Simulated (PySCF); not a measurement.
# BN (triplet): spin, charge, geometry and surroundings, part 2 of 2

PySCF 2.14.0; each run moves one setting of the base script, with the edits that it forces. The steps go on from the part before.

### 5 PCM, ε = 78.36

Run 3 changes solvent: none (gas phase) → PCM, ε = 78.36.

File input.py:

```python
from pyscf import gto, dft, solvent

mol = gto.M(
    atom='B 0 0 0; N 0 0 1.323',
    basis='sto-3g',
    charge=0,
    spin=2,
    verbose=4,
)
mf = dft.UKS(mol, xc='m06')
mf = solvent.PCM(mf)
mf.with_solvent.eps = 78.36
mf.kernel()
mf.analyze()
print('orbital energies (hartree):', [e[max(0, n-3):n+3].round(4) for e, n in zip(mf.mo_energy, mol.nelec)])
```

Started as:

```
$ OMP_NUM_THREADS=1 python input.py
```

Standard output:

```text
[... 6 set-up lines left out, the same as in an earlier log ...]
[INPUT] spin (= nelec alpha-beta = 2S) = 2
[... 13 set-up lines left out, the same as in an earlier log ...]
******** <class 'pyscf.solvent._attach_solvent.PCMUKS'> ********
method = PCMUKS
[... 12 set-up lines left out, the same as in an earlier log ...]
number electrons alpha = 7  beta = 5
[... 14 set-up lines left out, the same as in an earlier log ...]
******** <class 'pyscf.solvent.pcm.PCM'> (In testing) ********
[... 1 set-up line left out, the same as in an earlier log ...]
WARN: PCM is an experimental feature. It is still in testing.
Features and APIs may be changed in the future.
[... 1 set-up line left out, the same as in an earlier log ...]
lebedev_order = 29 (302 grids per sphere)
eps = 78.36
frozen = False
[... 2 set-up lines left out, the same as in an earlier log ...]
PCM E_diel = -0.00149288674178897
Solvent Energy = -0.00149288674178897
init E= -78.3403242455813
[... the frontier-level lines of each cycle are left out ...]

PCM E_diel = -0.0134589208604344
Solvent Energy = -0.0134589208604344
cycle= 1 E= -78.2419389195031  delta_E= 0.0984  |g|= 0.227  |ddm|= 1.65
PCM E_diel = -0.0158756057526161
Solvent Energy = -0.0158756057526161
cycle= 2 E= -78.0606622805465  delta_E= 0.181  |g|= 0.568  |ddm|= 1.01
PCM E_diel = -0.00271456957921195
Solvent Energy = -0.00271456957921195
cycle= 3 E= -78.287909152847  delta_E= -0.227  |g|= 0.0156  |ddm|= 0.714
PCM E_diel = -0.00339539740525895
Solvent Energy = -0.00339539740525895
cycle= 4 E= -78.2884594520054  delta_E= -0.00055  |g|= 0.0148  |ddm|= 0.104
PCM E_diel = -0.0028952952488624
Solvent Energy = -0.0028952952488624
cycle= 5 E= -78.2885953792835  delta_E= -0.000136  |g|= 0.00663  |ddm|= 0.0511
PCM E_diel = -0.0030263650805677
Solvent Energy = -0.0030263650805677
cycle= 6 E= -78.2886904857154  delta_E= -9.51e-05  |g|= 0.000711  |ddm|= 0.0237
PCM E_diel = -0.00303988775713039
Solvent Energy = -0.00303988775713039
cycle= 7 E= -78.2886916606856  delta_E= -1.17e-06  |g|= 0.000137  |ddm|= 0.00272
PCM E_diel = -0.00304181227868854
Solvent Energy = -0.00304181227868854
cycle= 8 E= -78.2886917484991  delta_E= -8.78e-08  |g|= 2.86e-05  |ddm|= 0.000962
PCM E_diel = -0.00304257050531598
Solvent Energy = -0.00304257050531598
cycle= 9 E= -78.2886917503976  delta_E= -1.9e-09  |g|= 3.7e-05  |ddm|= 0.000215
PCM E_diel = -0.00304168892804487
Solvent Energy = -0.00304168892804487
cycle= 10 E= -78.2886917536393  delta_E= -3.24e-09  |g|= 9.02e-06  |ddm|= 0.000138
PCM E_diel = -0.00304171357689501
Solvent Energy = -0.00304171357689501
[... 33 lines of further cycles left out ...]
cycle= 22 E= -78.2886916181834  delta_E= 8.89e-07  |g|= 0.000427  |ddm|= 0.0624
PCM E_diel = -0.00304206813885094
Solvent Energy = -0.00304206813885094
cycle= 23 E= -78.2886922404698  delta_E= -6.22e-07  |g|= 1.59e-05  |ddm|= 0.13
PCM E_diel = -0.00304431215616151
Solvent Energy = -0.00304431215616151
cycle= 24 E= -78.2886925458739  delta_E= -3.05e-07  |g|= 0.000123  |ddm|= 0.0608
PCM E_diel = -0.00304600561278089
Solvent Energy = -0.00304600561278089
cycle= 25 E= -78.2886923602127  delta_E= 1.86e-07  |g|= 0.000212  |ddm|= 0.0292
PCM E_diel = -0.0030435183727211
Solvent Energy = -0.0030435183727211
cycle= 26 E= -78.2886925271704  delta_E= -1.67e-07  |g|= 8.46e-05  |ddm|= 0.0514
PCM E_diel = -0.00304150054899163
Solvent Energy = -0.00304150054899163
cycle= 27 E= -78.2886922901147  delta_E= 2.37e-07  |g|= 1.67e-05  |ddm|= 0.0341
PCM E_diel = -0.00304235967782061
Solvent Energy = -0.00304235967782061
cycle= 28 E= -78.2886925773216  delta_E= -2.87e-07  |g|= 2.55e-05  |ddm|= 0.045
PCM E_diel = -0.00304229220732383
Solvent Energy = -0.00304229220732383
cycle= 29 E= -78.2886925849258  delta_E= -7.6e-09  |g|= 2.21e-05  |ddm|= 0.0105
PCM E_diel = -0.00304176233892045
Solvent Energy = -0.00304176233892045
cycle= 30 E= -78.2886925863117  delta_E= -1.39e-09  |g|= 5.06e-06  |ddm|= 0.0039
PCM E_diel = -0.00304189855325229
Solvent Energy = -0.00304189855325229
cycle= 31 E= -78.2886925867182  delta_E= -4.07e-10  |g|= 1.73e-06  |ddm|= 0.00188
PCM E_diel = -0.00304179979296266
Solvent Energy = -0.00304179979296266
Extra cycle  E= -78.2886925867212  delta_E= -2.97e-12  |g|= 2.33e-06  |ddm|= 6.58e-06
converged SCF energy = -78.2886925867212  <S^2> = 2.0004504  2S+1 = 3.0003003
**** SCF Summaries ****
Total Energy =                         -78.288692586721197
Nuclear Repulsion Energy =              13.999397114285713
One-electron Energy =                 -134.122712563451955
Two-electron Energy =                   41.837664662238005
Two-electron Coulomb Energy =           52.737635449888010
DFT Exchange-Correlation Energy =      -10.899970787650005
**** MO energy ****
                             alpha | beta                alpha | beta
MO #1   energy= -14.196339405075   | -14.186159671587   occ= 1 | 1
MO #2   energy= -6.60853822608588  | -6.58783521070445  occ= 1 | 1
MO #3   energy= -0.787432183543733 | -0.721353300852719 occ= 1 | 1
MO #4   energy= -0.314690563996809 | -0.251564898168403 occ= 1 | 1
MO #5   energy= -0.283604850186032 | -0.211483635000393 occ= 1 | 1
MO #6   energy= -0.255210141544966 | -0.0797741286919866 occ= 1 | 0
MO #7   energy= -0.210809151212015 | -0.0318476782671762 occ= 1 | 0
MO #8   energy= 0.110317153135742  | 0.172539725688628  occ= 0 | 0
MO #9   energy= 0.130930911162893  | 0.223739017835101  occ= 0 | 0
MO #10  energy= 0.620616059309484  | 0.674080083871505  occ= 0 | 0

To work with the spin densities directly, `use mulliken_meta_spin()` only printing them here.

 ** Mulliken spin pop alpha/beta on meta-lowdin orthogonal AOs **
 ** Mulliken Spin Density (per AO)  **
spin_pop of  0 B 1s        0.00018
spin_pop of  0 B 2s        0.43299
spin_pop of  0 B 2px       0.24435
spin_pop of  0 B 2py       0.04265
spin_pop of  0 B 2pz       0.42709
spin_pop of  1 N 1s       -0.00001
spin_pop of  1 N 2s        0.01064
spin_pop of  1 N 2px       0.58159
spin_pop of  1 N 2py       0.13142
spin_pop of  1 N 2pz       0.12911
 ** Mulliken Spin Density (per atom)  **
spin density of  0 B =      1.14726
spin density of  1 N =      0.85274
 ** Mulliken pop alpha/beta on meta-lowdin orthogonal AOs **
 ** Mulliken pop       alpha | beta **
pop of  0 B 1s        0.99988 | 0.99970
pop of  0 B 2s        0.81356 | 0.38057
pop of  0 B 2px       0.30469 | 0.06034
pop of  0 B 2py       0.32900 | 0.28635
pop of  0 B 2pz       0.57340 | 0.14630
pop of  1 N 1s        0.99992 | 0.99992
pop of  1 N 2s        0.86047 | 0.84983
pop of  1 N 2px       0.69531 | 0.11373
pop of  1 N 2py       0.67100 | 0.53958
pop of  1 N 2pz       0.75278 | 0.62367
In total             7.00000 | 5.00000
 ** Mulliken atomic charges   ( Nelec_alpha | Nelec_beta ) **
charge of  0B =      0.10620  (     3.02053      1.87327 )
charge of  1N =     -0.10620  (     3.97947      3.12673 )
Dipole moment(X, Y, Z, Debye):  0.00000,  0.00000, -1.79903
orbital energies (hartree): [array([-0.2836, -0.2552, -0.2108,  0.1103,  0.1309,  0.6206]), array([-0.7214, -0.2516, -0.2115, -0.0798, -0.0318,  0.1725])]
```

Wall time 6.8 s (1 thread of Intel Xeon Platinum 8175M at 2.50GHz, shared host).

Result: E(SCF) = -78.288693 Eh (-0.0758 eV from the base), ⟨S²⟩ = 2.000, μ = 1.80 D.

### 6 Lengths in bohr

Run 4 changes length unit: angstrom → bohr; bond length: 1.323 Å → 1.323 bohr.

File input.py:

```python
from pyscf import gto, dft

mol = gto.M(
    atom='B 0 0 0; N 0 0 1.323',
    basis='sto-3g',
    charge=0,
    spin=2,
    unit='bohr',
    verbose=4,
)
mf = dft.UKS(mol, xc='m06')
mf.kernel()
mf.analyze()
print('orbital energies (hartree):', [e[max(0, n-3):n+3].round(4) for e, n in zip(mf.mo_energy, mol.nelec)])
```

Started as:

```
$ OMP_NUM_THREADS=1 python input.py
```

Standard output:

```text
[... 8 set-up lines left out, the same as in an earlier log ...]
[INPUT] Mole.unit = bohr
[... 2 set-up lines left out, the same as in an earlier log ...]
[INPUT]  2 N      0.000000000000   0.000000000000   0.700101450047 AA    0.000000000000   0.000000000000   1.323000000000 Bohr   0.0
[... 1 set-up line left out, the same as in an earlier log ...]
nuclear repulsion = 26.4550264550265
[... 37 set-up lines left out, the same as in an earlier log ...]
init E= -78.5117600554661
[... the frontier-level lines of each cycle are left out ...]

cycle= 1 E= -76.5063636278946  delta_E= 2.01  |g|= 0.175  |ddm|= 2.62
cycle= 2 E= -76.5176201080637  delta_E= -0.0113  |g|= 0.118  |ddm|= 0.753
cycle= 3 E= -76.5265499843108  delta_E= -0.00893  |g|= 0.018  |ddm|= 0.208
cycle= 4 E= -76.5261330616545  delta_E= 0.000417  |g|= 0.0326  |ddm|= 0.0827
cycle= 5 E= -76.526804953139  delta_E= -0.000672  |g|= 0.00344  |ddm|= 0.0427
cycle= 6 E= -76.5268109583736  delta_E= -6.01e-06  |g|= 0.00136  |ddm|= 0.00779
cycle= 7 E= -76.5268120164284  delta_E= -1.06e-06  |g|= 0.000124  |ddm|= 0.00196
cycle= 8 E= -76.5268120285923  delta_E= -1.22e-08  |g|= 6.46e-06  |ddm|= 0.000181
cycle= 9 E= -76.5268120286238  delta_E= -3.15e-11  |g|= 1.57e-06  |ddm|= 1.19e-05
Extra cycle  E= -76.5268120286245  delta_E= -6.68e-13  |g|= 9.42e-07  |ddm|= 3.95e-06
converged SCF energy = -76.5268120286245  <S^2> = 2.0001866  2S+1 = 3.0001244
**** SCF Summaries ****
Total Energy =                         -76.526812028624505
Nuclear Repulsion Energy =              26.455026455026456
One-electron Energy =                 -152.201683574981075
Two-electron Energy =                   49.219845091330114
Two-electron Coulomb Energy =           60.549122644684324
DFT Exchange-Correlation Energy =      -11.329277553354210
**** MO energy ****
                             alpha | beta                alpha | beta
MO #1   energy= -14.6083300340318  | -14.5927084965522  occ= 1 | 1
MO #2   energy= -7.02440842533888  | -6.99004110275913  occ= 1 | 1
MO #3   energy= -0.88188794780688  | -0.815584450276051 occ= 1 | 1
MO #4   energy= -0.556795209231687 | -0.50866215809792  occ= 1 | 1
MO #5   energy= -0.556795209231685 | -0.508662158097919 occ= 1 | 1
MO #6   energy= -0.341230522394569 | -0.173046780484414 occ= 1 | 0
MO #7   energy= -0.269682772366583 | -0.0158047469396585 occ= 1 | 0
MO #8   energy= 0.358045064348421  | 0.429305044055252  occ= 0 | 0
MO #9   energy= 0.358045064348426  | 0.429305044055253  occ= 0 | 0
MO #10  energy= 1.20519805679044   | 1.18136131794376   occ= 0 | 0

To work with the spin densities directly, `use mulliken_meta_spin()` only printing them here.

 ** Mulliken spin pop alpha/beta on meta-lowdin orthogonal AOs **
 ** Mulliken Spin Density (per AO)  **
spin_pop of  0 B 1s        0.00106
spin_pop of  0 B 2s        0.50234
spin_pop of  0 B 2px       0.00109
spin_pop of  0 B 2py       0.00109
spin_pop of  0 B 2pz       0.48643
spin_pop of  1 N 1s        0.00012
spin_pop of  1 N 2s        0.09305
spin_pop of  1 N 2px      -0.00109
spin_pop of  1 N 2py      -0.00109
spin_pop of  1 N 2pz       0.91701
 ** Mulliken Spin Density (per atom)  **
spin density of  0 B =      0.99200
spin density of  1 N =      1.00800
 ** Mulliken pop alpha/beta on meta-lowdin orthogonal AOs **
 ** Mulliken pop       alpha | beta **
pop of  0 B 1s        0.99980 | 0.99875
pop of  0 B 2s        0.69941 | 0.19707
pop of  0 B 2px       0.34877 | 0.34769
pop of  0 B 2py       0.34877 | 0.34769
pop of  0 B 2pz       0.74925 | 0.26282
pop of  1 N 1s        0.99991 | 0.99979
pop of  1 N 2s        0.60907 | 0.51602
pop of  1 N 2px       0.65123 | 0.65231
pop of  1 N 2py       0.65123 | 0.65231
pop of  1 N 2pz       0.94256 | 0.02555
In total             7.00000 | 5.00000
 ** Mulliken atomic charges   ( Nelec_alpha | Nelec_beta ) **
charge of  0B =     -0.30002  (     3.14601      2.15401 )
charge of  1N =      0.30002  (     3.85399      2.84599 )
Dipole moment(X, Y, Z, Debye):  0.00000,  0.00000, -0.19868
orbital energies (hartree): [array([-0.5568, -0.3412, -0.2697,  0.358 ,  0.358 ,  1.2052]), array([-0.8156, -0.5087, -0.5087, -0.173 , -0.0158,  0.4293])]
```

Wall time 2.3 s (1 thread of Intel Xeon Platinum 8175M at 2.50GHz, shared host).

The length unit (bohr) was meant as a poor choice, so the numbers below may not describe BN (triplet) as the base run means it. Outcome: E(SCF) = -76.526812 Eh, 9 cycles, ⟨S²⟩ = 2.000, μ = 0.20 D.

### 7 Side by side

This closing draws on all 2 parts.

```
                          run  E(SCF) (hartree)  from base (eV)  cycles  gap, α spin (eV)  SCF dipole (D)
                         base        -78.285908               0      11              8.72            1.61
                      singlet        -78.274488         +0.3107      12              3.03            2.60
                       septet        -77.798519        +13.2625       7             14.79            3.50
               PCM, ε = 78.36        -78.288693         -0.0758      31              8.74            1.80
lengths in bohr (poor choice)        -76.526812  not comparable       9             17.08            0.20
```

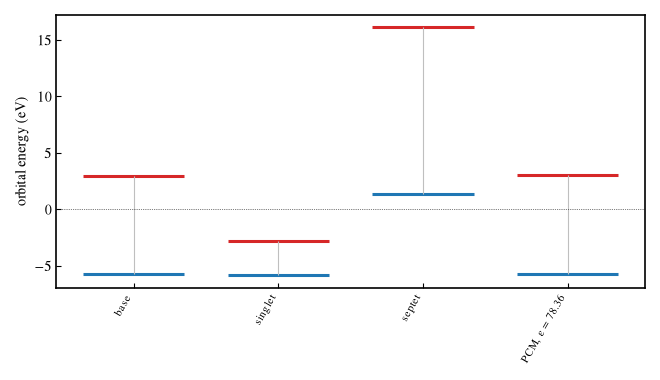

Frontier levels by run: filled blue, empty red. Open-shell runs show the α spin alone. Unsound runs are left out.

In words: The largest comparable shift of the SCF energy, +13.263 eV, comes with the run “septet”. The singlet solution found lies 0.31 eV above the base triplet at this geometry and level. The septet solution found lies 13.26 eV above the base triplet at this geometry and level. A continuum solvent with ε = 78.36 lowers the energy by 0.076 eV. Rows marked «poor choice» come from settings spoiled on purpose.
